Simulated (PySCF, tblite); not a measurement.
# C4H7NO: diradical character

Wanted: diradical character for C4H7NO (`OC1C[C]NC1`).

Programs: tblite 0.8.0 and PySCF 2.14.0, with routines of our own; each step states its level. All values are computed. Atoms count from 0.

## 1. The system as given

13 atoms, charge 0, high-spin multiplicity 3; geometry from: distance geometry.

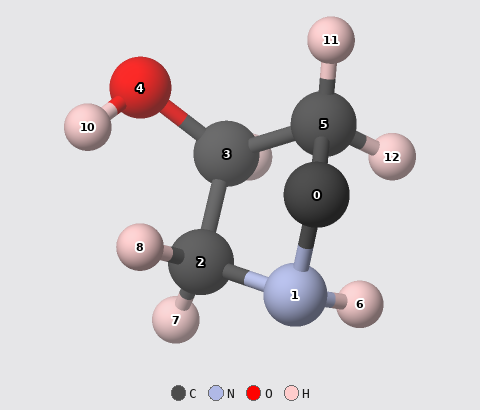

The starting geometry (carbon dark grey, nitrogen light blue, oxygen red, hydrogen pink).

## 2. Geometry optimisation with GFN2-xTB, multiplicity 3

The job: settings as JSON, then the geometry in Å.

```
{"job": {"kind": "relax", "method": "GFN2-xTB"}, "charge": 0, "multiplicity": 3}
C     -1.163600     0.474400     1.072300
N     -0.612600     1.488800     0.170800
C      0.679200     0.856200    -0.094600
C      0.376500    -0.611100    -0.353000
O      1.287800    -1.375500     0.370200
C     -1.034000    -0.726200     0.139200
H     -1.225300     1.441900    -0.686900
H      1.240700     1.338800    -0.902000
H      1.211600     0.874700     0.888200
H      0.372800    -0.864400    -1.426700
H      1.844300    -0.759300     0.922400
H     -1.287000    -1.671400     0.625000
H     -1.690500    -0.466900    -0.724900
```

Command:

```bash
$ OMP_NUM_THREADS=1 python exch_run.py task.json out
```

This one command runs all jobs of the session in turn.

What it wrote:

```text
step      E/eV     max force
  0    -513.98933    3.102
  1    -514.28533    1.419
  2    -514.41405    1.031
  3    -514.50749    1.083
  4    -514.68710    1.002
  5    -514.76881    0.870
  6    -514.84944    0.691
  7    -514.92019    0.904
  8    -514.99011    0.792
  9    -515.04258    0.547
 10    -515.08136    0.491
 11    -515.12181    0.596
 12    -515.16849    0.579
 13    -515.20424    0.437
 14    -515.22593    0.411
 15    -515.23863    0.380
 16    -515.25088    0.491
 17    -515.26406    0.323
 18    -515.28394    0.228
 19    -515.29013    0.191
 20    -515.29746    0.217
 21    -515.30363    0.226
 22    -515.31050    0.198
 23    -515.31357    0.233
 24    -515.31508    0.122
 25    -515.31628    0.097
 26    -515.31752    0.083
 27    -515.31803    0.069
 28    -515.31867    0.062
 29    -515.31905    0.063
 30    -515.31941    0.044
 31    -515.31967    0.040
 32    -515.31990    0.033
 33    -515.32010    0.042
 34    -515.32029    0.039
 35    -515.32044    0.030
 36    -515.32057    0.033
 37    -515.32067    0.025
 38    -515.32075    0.027
 39    -515.32083    0.024
 40    -515.32090    0.024
 41    -515.32097    0.021
 42    -515.32101    0.016
```

Relaxation path: (not every step is listed)

| step | energy from step 0 (eV) | largest force (eV/Å) |
| --- | --- | --- |
| 0 | 0.0000 | 3.1020 |
| 1 | -0.2960 | 1.4187 |
| 2 | -0.4247 | 1.0312 |
| 3 | -0.5182 | 1.0833 |
| 4 | -0.6978 | 1.0020 |
| 5 | -0.7795 | 0.8700 |
| 6 | -0.8601 | 0.6913 |
| 7 | -0.9309 | 0.9043 |
| 8 | -1.0008 | 0.7915 |
| 10 | -1.0920 | 0.4910 |
| 12 | -1.1792 | 0.5792 |
| 14 | -1.2366 | 0.4109 |
| 16 | -1.2616 | 0.4906 |
| 18 | -1.2946 | 0.2278 |
| 20 | -1.3081 | 0.2166 |
| 22 | -1.3212 | 0.1981 |
| 24 | -1.3257 | 0.1220 |
| 26 | -1.3282 | 0.0829 |
| 28 | -1.3293 | 0.0620 |
| 30 | -1.3301 | 0.0437 |
| 32 | -1.3306 | 0.0330 |
| 34 | -1.3310 | 0.0388 |
| 36 | -1.3312 | 0.0333 |
| 37 | -1.3313 | 0.0255 |
| 38 | -1.3314 | 0.0266 |
| 39 | -1.3315 | 0.0244 |
| 40 | -1.3316 | 0.0241 |
| 41 | -1.3316 | 0.0213 |
| 42 | -1.3317 | 0.0164 |

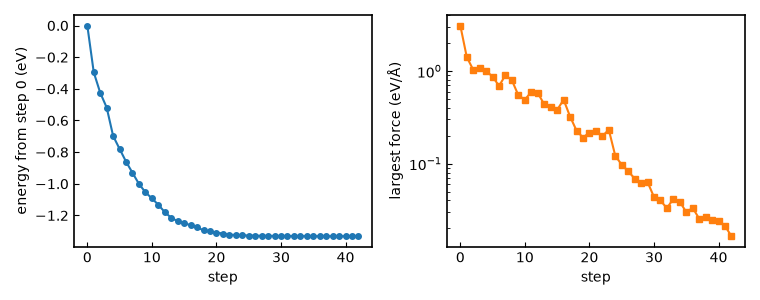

Energy and force, step by step.

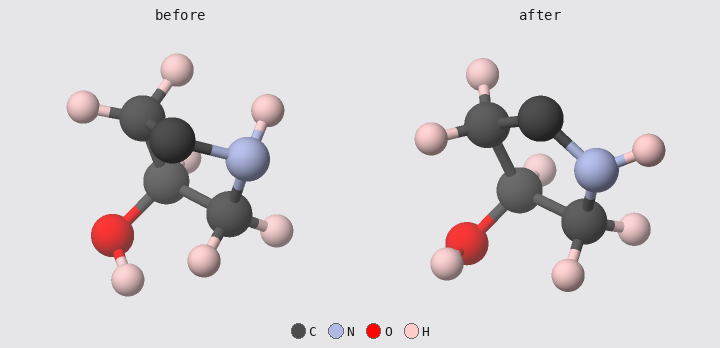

Before and after, at one scale.

Close pairs (by a distance rule), those that changed most:

| bond | before (Å) | after (Å) | change (Å) |
| --- | --- | --- | --- |
| C0–N1 | 1.465 | 1.378 | -0.086 |
| C3–C5 | 1.498 | 1.562 | +0.064 |
| C0–C5 | 1.526 | 1.466 | -0.060 |
| N1–H6 | 1.055 | 1.017 | -0.039 |
| C2–C3 | 1.520 | 1.556 | +0.035 |
| O4–H10 | 0.997 | 0.966 | -0.032 |
| C2–H8 | 1.118 | 1.097 | -0.021 |
| C5–H12 | 1.116 | 1.096 | -0.019 |

The end geometry stands in the next job.

## 3. Relaxing the molecule at PBE0-D3(BJ)/def2-SVP, multiplicity 3

The job: settings as JSON, then the geometry in Å.

```
{"job": {"kind": "geom", "xc": "PBE0", "basis": "def2-SVP", "d3": "d3bj", "grid": 1, "mult": 3}, "charge": 0, "multiplicity": 3}
C     -1.513706     0.501538     0.446800
N     -0.605516     1.525127     0.281015
C      0.664335     0.933126    -0.134087
C      0.404186    -0.577458    -0.399240
O      1.363510    -1.405368     0.185651
C     -1.040809    -0.848703     0.128162
H     -0.916429     2.322133    -0.268088
H      1.075088     1.434853    -1.011442
H      1.386401     1.034180     0.685950
H      0.460488    -0.794753    -1.468675
H      1.366321    -1.254878     1.139395
H     -0.999502    -1.511407     1.004784
H     -1.653243    -1.357417    -0.625681
```

What it wrote:

```text
step   0  E = -285.93091711  max force = 0.011130
step   1  E = -285.93190427  max force = 0.003454
step   2  E = -285.93220191  max force = 0.001714
step   3  E = -285.93299587  max force = 0.012670
step   4  E = -285.93347435  max force = 0.008261
step   5  E = -285.93449315  max force = 0.003174
step   6  E = -285.93469593  max force = 0.002509
step   7  E = -285.93494693  max force = 0.002499
step   8  E = -285.93504625  max force = 0.001786
step   9  E = -285.93516990  max force = 0.001377
step  10  E = -285.93523634  max force = 0.001679
step  11  E = -285.93528839  max force = 0.000893
step  12  E = -285.93530021  max force = 0.000262
optimisation converged
```

Wall time 5.2 min (1 thread of Intel Xeon at 2.50GHz, shared host); peak memory 0.52 GiB.

The steps of the relaxation:

| step | energy from step 0 (eV) | largest force component (eV/Å) |
| --- | --- | --- |
| 0 | 0.0000 | 0.5723 |
| 1 | -0.0269 | 0.1776 |
| 2 | -0.0350 | 0.0881 |
| 3 | -0.0566 | 0.6515 |
| 4 | -0.0696 | 0.4248 |
| 5 | -0.0973 | 0.1632 |
| 6 | -0.1028 | 0.1290 |
| 7 | -0.1097 | 0.1285 |
| 8 | -0.1124 | 0.0918 |
| 9 | -0.1157 | 0.0708 |
| 10 | -0.1175 | 0.0863 |
| 11 | -0.1189 | 0.0459 |
| 12 | -0.1193 | 0.0135 |

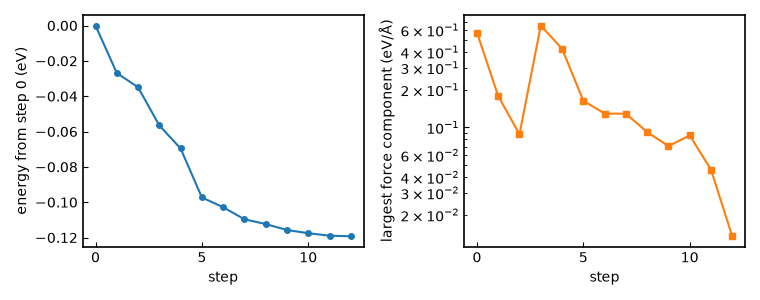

Energy and largest force along the relaxation.

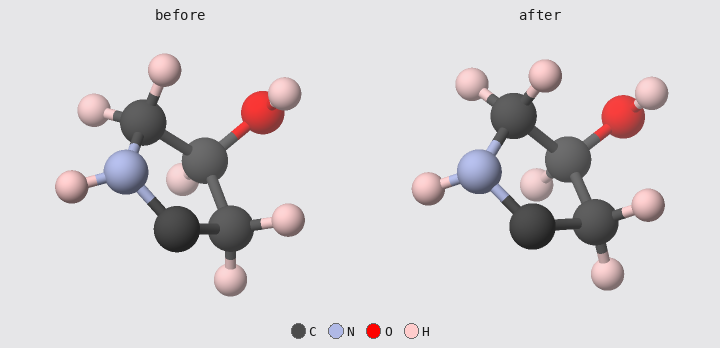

The geometry before (left) and after (right).

Close pairs (by a distance rule), those that changed most:

| bond | before (Å) | after (Å) | change (Å) |
| --- | --- | --- | --- |
| C0–C5 | 1.466 | 1.487 | +0.021 |
| C2–C3 | 1.556 | 1.542 | -0.013 |
| C3–H9 | 1.093 | 1.103 | +0.010 |
| C5–H11 | 1.100 | 1.110 | +0.010 |
| C2–H8 | 1.097 | 1.107 | +0.010 |
| C3–C5 | 1.562 | 1.553 | -0.009 |
| C2–H7 | 1.091 | 1.099 | +0.008 |
| C5–H12 | 1.096 | 1.104 | +0.007 |

The final coordinates are the input of the step that follows.

| at the end point | value |
| --- | --- |
| point group (found at 0.08 Å tolerance) | C1 |
| dipole moment (D) | n/a |
| ⟨S²⟩ | 2.006 |

## 4. Optimising the geometry at PBE0-D3(BJ)/def2-SVP, multiplicity 1 (broken symmetry allowed)

The job: settings as JSON, then the geometry in Å.

```
{"job": {"kind": "geom", "xc": "PBE0", "basis": "def2-SVP", "d3": "d3bj", "grid": 1, "mult": 1, "from_first": true, "bs": true}, "charge": 0, "multiplicity": 1}
C     -1.532730     0.632062     0.348614
N     -0.600028     1.599432     0.021481
C      0.682705     0.902957     0.007993
C      0.347743    -0.547182    -0.396925
O      1.321572    -1.487577    -0.076590
C     -1.047117    -0.769508     0.248466
H     -0.787167     2.138188    -0.825059
H      1.404857     1.390374    -0.662582
H      1.121050     0.900166     1.024634
H      0.235116    -0.587920    -1.493286
H      1.450869    -1.470171     0.878975
H     -0.924342    -1.254201     1.239094
H     -1.681405    -1.445647    -0.350271
```

What it wrote:

```text
step   0  E = -285.94942149  max force = 0.060374
step   1  E = -285.97964849  max force = 0.034849
step   2  E = -285.98865431  max force = 0.028017
step   3  E = -285.99812208  max force = 0.015798
step   4  E = -286.00128814  max force = 0.012015
step   5  E = -286.00166838  max force = 0.002723
step   6  E = -286.00177616  max force = 0.001241
step   7  E = -286.00184190  max force = 0.001239
step   8  E = -286.00191494  max force = 0.001645
step   9  E = -286.00195855  max force = 0.001235
step  10  E = -286.00197221  max force = 0.000381
optimisation converged
```

Run time: 4.5 min. Hardware: 1 thread of Intel Xeon at 2.50GHz, shared host; peak memory 0.52 GiB.

Step by step:

| step | energy from step 0 (eV) | largest force component (eV/Å) |
| --- | --- | --- |
| 0 | 0.0000 | 3.1046 |
| 1 | -0.8225 | 1.7920 |
| 2 | -1.0676 | 1.4407 |
| 3 | -1.3252 | 0.8124 |
| 4 | -1.4114 | 0.6178 |
| 5 | -1.4217 | 0.1400 |
| 6 | -1.4246 | 0.0638 |
| 7 | -1.4264 | 0.0637 |
| 8 | -1.4284 | 0.0846 |
| 9 | -1.4296 | 0.0635 |
| 10 | -1.4300 | 0.0196 |

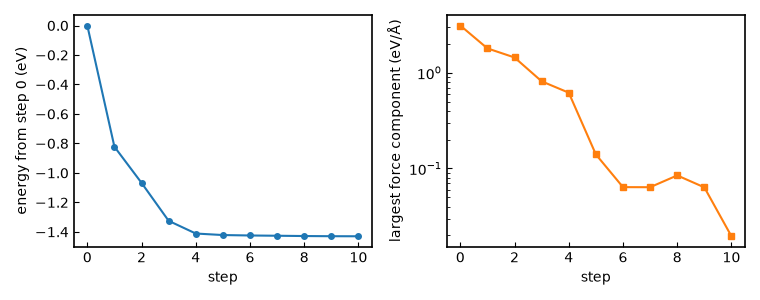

Energy and largest force along the relaxation.

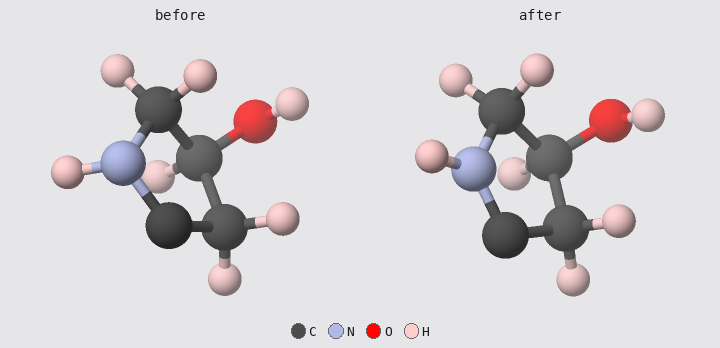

The geometry before (left) and after (right).

Close pairs (by a distance rule), those that changed most:

| bond | before (Å) | after (Å) | change (Å) |
| --- | --- | --- | --- |
| C0–N1 | 1.383 | 1.313 | -0.070 |
| C0–C5 | 1.487 | 1.509 | +0.022 |
| C3–C5 | 1.553 | 1.539 | -0.013 |
| C2–C3 | 1.542 | 1.536 | -0.006 |
| C3–O4 | 1.391 | 1.396 | +0.005 |
| N1–H6 | 1.021 | 1.017 | -0.004 |
| C5–H12 | 1.104 | 1.100 | -0.004 |
| N1–C2 | 1.460 | 1.463 | +0.003 |

Final coordinates:

```
C    -1.6512    0.6483    0.1080
N    -0.6161    1.4397   -0.0533
C     0.7246    0.8613   -0.1447
C     0.4030   -0.6182   -0.4038
O     1.3368   -1.5230    0.1037
C    -1.0336   -0.7282    0.1384
H    -0.7288    2.4501   -0.0676
H     1.3213    1.3372   -0.9370
H     1.2735    0.9774    0.8085
H     0.3872   -0.7888   -1.4927
H     1.2425   -1.5440    1.0626
H    -1.0186   -1.0238    1.2084
H    -1.6497   -1.4870   -0.3659
```

| at the end point | value |
| --- | --- |
| point group (found at 0.08 Å tolerance) | C1 |
| dipole moment (D) | n/a |
| ⟨S²⟩ | 0.000 |

## 5. Diradical character: CASSCF and SC-NEVPT2/def2-SVP (2,2), geometry of multiplicity 3

The job, as its differences from that of step 4:

```diff
@@ -1,2 +1,2 @@
-{"job": {"kind": "geom", "xc": "PBE0", "basis": "def2-SVP", "d3": "d3bj", "grid": 1, "mult": 1, "from_first": true, "bs": true}, "charge": 0, "multiplicity": 1}
+{"job": {"kind": "cas", "basis": "def2-SVP", "active": "magnetic"}, "charge": 0, "high_spin_multiplicity": 3}
 C     -1.532730     0.632062     0.348614
```

Method: CASSCF and SC-NEVPT2/def2-SVP spin states, gas phase.

What it wrote:

```text
start orbitals: natural orbitals of the high-spin HF determinant (converged)
active space: 2 electrons in 2 orbitals, 22 closed; orbitals optimised for multiplicities 3 1
macro   0  E = -284.5129781241  dE =  0.000e+00  |g| = 2.032e-01
macro   1  E = -284.5172120130  dE = -4.234e-03  |g| = 5.318e-02
macro   2  E = -284.5176576266  dE = -4.456e-04  |g| = 2.541e-02
macro   3  E = -284.5177146796  dE = -5.705e-05  |g| = 7.434e-03
macro   4  E = -284.5177241178  dE = -9.438e-06  |g| = 3.005e-03
macro   5  E = -284.5177255718  dE = -1.454e-06  |g| = 1.250e-03
macro   6  E = -284.5177257350  dE = -1.631e-07  |g| = 3.602e-04
macro   7  E = -284.5177257551  dE = -2.016e-08  |g| = 1.147e-04
CASSCF converged, mean energy = -284.5177257551
2S+1 = 3  root 0  E(CAS) = -284.51627463  E(NEVPT2) = -285.36953873  occupations 1.000 1.000
2S+1 = 1  root 0  E(CAS) = -284.51917688  E(NEVPT2) = -285.38251036  occupations 1.909 0.091
2S+1 = 1  root 1  E(CAS) = -284.42059724  E(NEVPT2) = -285.30867747  occupations 1.136 0.864
2S+1 = 1  root 2  E(CAS) = -284.28656293  E(NEVPT2) = -285.18349271  occupations 1.913 0.087
D(spin-spin) = 0.6581 cm-1, E/D = 0.165
D(spin-orbit) = -0.0545 cm-1, D(total) = 0.6041 cm-1, E/D = 0.179
```

Wall time 15 s (1 thread of Intel Xeon at 2.50GHz, shared host); peak memory 0.52 GiB.

From this job:

| quantity | value |
| --- | --- |
| low less high spin (NEVPT2) | -8.1 kcal/mol |
| diradical index y0 | 0.09 |
| zero-field D | 0.604 cm⁻¹ |

Mulliken spin populations of the high-spin state:

C0 1.82; N1 0.07; C2 0.02; C3 0.02; O4 0.00; C5 0.01; H6 0.02; H7 0.00; H8 0.00; H9 0.00; H10 0.00; H11 0.02; H12 0.01

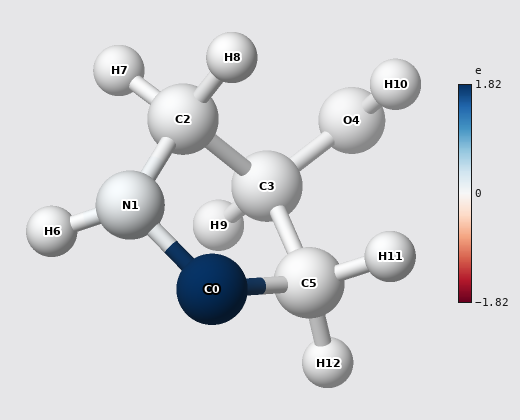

Mulliken spin populations of the high-spin state, as colours on the atoms.

## 6. Diradical character: CASSCF and SC-NEVPT2/def2-SVP (2,2), geometry of multiplicity 3

The job, as its differences from that of step 5:

```diff
@@ -1,2 +1,2 @@
-{"job": {"kind": "cas", "basis": "def2-SVP", "active": "magnetic"}, "charge": 0, "high_spin_multiplicity": 3}
+{"job": {"kind": "cas", "basis": "def2-SVP", "active": "natural", "max": 6, "thr": 0.006, "orbitals": "low"}, "charge": 0, "high_spin_multiplicity": 3}
 C     -1.532730     0.632062     0.348614
```

Method: CASSCF and SC-NEVPT2/def2-SVP spin states, gas phase.

What it wrote:

```text
start orbitals: natural orbitals of the high-spin HF determinant (converged)
active space: 2 electrons in 2 orbitals, 22 closed; orbitals optimised for multiplicities 1
macro   0  E = -284.5060550843  dE =  0.000e+00  |g| = 4.066e-01
macro   1  E = -284.5235581253  dE = -1.750e-02  |g| = 1.001e-01
macro   2  E = -284.5266399026  dE = -3.082e-03  |g| = 6.786e-02
macro   3  E = -284.5276458630  dE = -1.006e-03  |g| = 3.627e-02
macro   4  E = -284.5279073644  dE = -2.615e-04  |g| = 1.452e-02
macro   5  E = -284.5279543949  dE = -4.703e-05  |g| = 8.112e-03
macro   6  E = -284.5279672620  dE = -1.287e-05  |g| = 4.417e-03
macro   7  E = -284.5279706607  dE = -3.399e-06  |g| = 2.336e-03
macro   8  E = -284.5279719256  dE = -1.265e-06  |g| = 1.394e-03
macro   9  E = -284.5279725424  dE = -6.168e-07  |g| = 8.797e-04
macro  10  E = -284.5279728162  dE = -2.738e-07  |g| = 5.483e-04
macro  11  E = -284.5279729575  dE = -1.412e-07  |g| = 3.900e-04
macro  12  E = -284.5279730407  dE = -8.327e-08  |g| = 3.400e-04
macro  13  E = -284.5279730938  dE = -5.309e-08  |g| = 2.736e-04
CASSCF converged, mean energy = -284.5279730938
2S+1 = 3  root 0  E(CAS) = -284.38686318  E(NEVPT2) = -285.31288921  occupations 1.000 1.000
2S+1 = 1  root 0  E(CAS) = -284.52797309  E(NEVPT2) = -285.37965139  occupations 1.942 0.058
2S+1 = 1  root 1  E(CAS) = -284.19254582  E(NEVPT2) = -285.25624704  occupations 1.044 0.956
2S+1 = 1  root 2  E(CAS) = -283.94884110  E(NEVPT2) = -285.08316673  occupations 1.942 0.058
D(spin-spin) = -1.0026 cm-1, E/D = 0.139
D(spin-orbit) = -0.0043 cm-1, D(total) = -1.0004 cm-1, E/D = 0.137
```

It took 12 s on 1 thread of Intel Xeon at 2.50GHz, shared host; peak memory 0.52 GiB.

J and the spin gap of this run are not to be taken as properties: the orbitals were optimised for multiplicity 1 alone, so the other state lies too high.

## 7. Diradical character: HF/def2-SVP, geometry of multiplicity 3

The job, as its differences from that of step 6:

```diff
@@ -1,2 +1,2 @@
-{"job": {"kind": "cas", "basis": "def2-SVP", "active": "natural", "max": 6, "thr": 0.006, "orbitals": "low"}, "charge": 0, "high_spin_multiplicity": 3}
+{"job": {"kind": "bs", "xc": "HF", "basis": "def2-SVP", "rks": true, "grid": 1}, "charge": 0, "high_spin_multiplicity": 3}
 C     -1.532730     0.632062     0.348614
```

Method: HF/def2-SVP high-spin, broken-symmetry and restricted single points, gas phase.

What it wrote:

```text
high-spin state, multiplicity 3
final grid: 104640 points
cycle   1  E = -284.3690633258  dE =  1.350e+00  |g| = 4.605e-01  |ddm| = 2.814e+00
cycle   2  E = -284.4877982456  dE = -1.187e-01  |g| = 2.406e-01  |ddm| = 7.515e-01
cycle   3  E = -284.5165534105  dE = -2.876e-02  |g| = 7.446e-02  |ddm| = 3.331e-01
cycle   4  E = -284.5236474491  dE = -7.094e-03  |g| = 2.634e-02  |ddm| = 2.042e-01
cycle   5  E = -284.5249253178  dE = -1.278e-03  |g| = 1.391e-02  |ddm| = 8.731e-02
cycle   6  E = -284.5253060176  dE = -3.807e-04  |g| = 5.813e-03  |ddm| = 5.394e-02
cycle   7  E = -284.5253732046  dE = -6.719e-05  |g| = 2.010e-03  |ddm| = 2.057e-02
cycle   8  E = -284.5253811665  dE = -7.962e-06  |g| = 6.449e-04  |ddm| = 7.037e-03
cycle   9  E = -284.5253819403  dE = -7.739e-07  |g| = 2.686e-04  |ddm| = 2.236e-03
cycle  10  E = -284.5253820589  dE = -1.186e-07  |g| = 1.324e-04  |ddm| = 7.064e-04
cycle  11  E = -284.5253820905  dE = -3.156e-08  |g| = 5.720e-05  |ddm| = 3.734e-04
cycle  12  E = -284.5253820972  dE = -6.771e-09  |g| = 2.208e-05  |ddm| = 1.874e-04
converged SCF energy = -284.5253820972

broken-symmetry state, M_S = 0, start: spins of the second site flipped
final grid: 48328 points
cycle   1  E = -284.5042293844  dE = -2.022e-02  |g| = 5.393e-02  |ddm| = 3.875e-01
cycle   2  E = -284.5109579858  dE = -6.729e-03  |g| = 3.465e-02  |ddm| = 1.828e-01
cycle   3  E = -284.5161372142  dE = -5.179e-03  |g| = 2.258e-02  |ddm| = 1.739e-01
cycle   4  E = -284.5184438485  dE = -2.307e-03  |g| = 1.604e-02  |ddm| = 1.061e-01
cycle   5  E = -284.5202658925  dE = -1.822e-03  |g| = 1.003e-02  |ddm| = 1.355e-01
cycle   6  E = -284.5210173190  dE = -7.514e-04  |g| = 6.885e-03  |ddm| = 9.042e-02
cycle   7  E = -284.5214703107  dE = -4.530e-04  |g| = 3.859e-03  |ddm| = 9.318e-02
cycle   8  E = -284.5216018318  dE = -1.315e-04  |g| = 2.020e-03  |ddm| = 4.676e-02
cycle   9  E = -284.5216282053  dE = -2.637e-05  |g| = 8.140e-04  |ddm| = 2.495e-02
cycle  10  E = -284.5216313510  dE = -3.146e-06  |g| = 4.195e-04  |ddm| = 7.666e-03
cycle  11  E = -284.5216318202  dE = -4.692e-07  |g| = 2.014e-04  |ddm| = 2.424e-03
cycle  12  E = -284.5216319347  dE = -1.145e-07  |g| = 1.089e-04  |ddm| = 1.077e-03
cycle  13  E = -284.5216319678  dE = -3.319e-08  |g| = 4.587e-05  |ddm| = 5.478e-04
cycle  14  E = -284.5216319728  dE = -4.941e-09  |g| = 2.267e-05  |ddm| = 2.078e-04
converged SCF energy = -284.5216319728

<S^2> high spin = 2.0149, broken symmetry = 0.6008
E(HS) - E(BS) = -823.06 cm-1
J_noodleman = 823.06 cm-1
J_unprojected = 411.53 cm-1
J_yamaguchi = 582.05 cm-1

restricted closed-shell singlet
final grid: 48328 points
cycle   1  E = -284.5102266500  dE = -1.482e-02  |g| = 5.352e-02  |ddm| = 6.169e-01
cycle   2  E = -284.5113803417  dE = -1.154e-03  |g| = 2.665e-02  |ddm| = 1.236e-01
cycle   3  E = -284.5116129282  dE = -2.326e-04  |g| = 9.183e-03  |ddm| = 4.727e-02
cycle   4  E = -284.5116974408  dE = -8.451e-05  |g| = 3.725e-03  |ddm| = 3.847e-02
cycle   5  E = -284.5117072985  dE = -9.858e-06  |g| = 1.363e-03  |ddm| = 9.929e-03
cycle   6  E = -284.5117092227  dE = -1.924e-06  |g| = 4.188e-04  |ddm| = 4.611e-03
cycle   7  E = -284.5117094108  dE = -1.882e-07  |g| = 1.581e-04  |ddm| = 1.402e-03
cycle   8  E = -284.5117094507  dE = -3.991e-08  |g| = 9.733e-05  |ddm| = 6.187e-04
cycle   9  E = -284.5117094715  dE = -2.079e-08  |g| = 6.397e-05  |ddm| = 4.604e-04
cycle  10  E = -284.5117094860  dE = -1.447e-08  |g| = 3.108e-05  |ddm| = 5.516e-04
cycle  11  E = -284.5117094891  dE = -3.077e-09  |g| = 1.059e-05  |ddm| = 3.207e-04
converged SCF energy = -284.5117094891
```

Run time: 7.3 s. Hardware: 1 thread of Intel Xeon at 2.50GHz, shared host; peak memory 0.52 GiB.

From this job:

| quantity | value |
| --- | --- |
| J (Yamaguchi) | 582 cm⁻¹ |
| low less high spin, projected | 3.4 kcal/mol |
| closed shell less high spin (no spin gap: the broken-symmetry state lies far lower) | 8.6 kcal/mol |

(Continued in part 2 of 3.)
